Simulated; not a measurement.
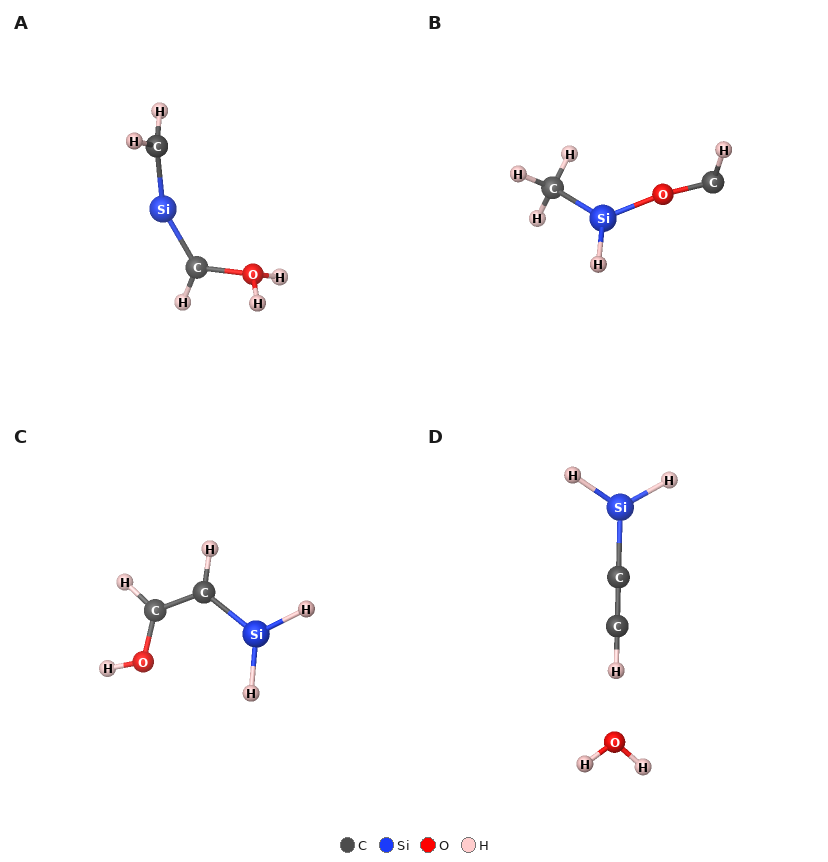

4 stationary structures of one formula. The species has charge +1 and is a spin singlet. Geometries: PBE0-D4/def2-TZVP. Electronic energies: r2SCAN-D4/def2-TZVPP, without zero-point energy. No frequency run is at hand to confirm each as a minimum. Each is one conformer, not always the lowest.

**Which structure is the most stable?**

C is lowest; D lies 41.7 kcal/mol above it, B lies 45.4 kcal/mol above it, A lies 79.8 kcal/mol above it.

Timing: 4 timed runs behind this (r2SCAN-D4/def2-TZVPP) needed 1.5 to 5.5 s of wall time each, on 2 threads of various AMD EPYC, Arm Neoverse and Intel Xeon processors. Shared hosts; development build.
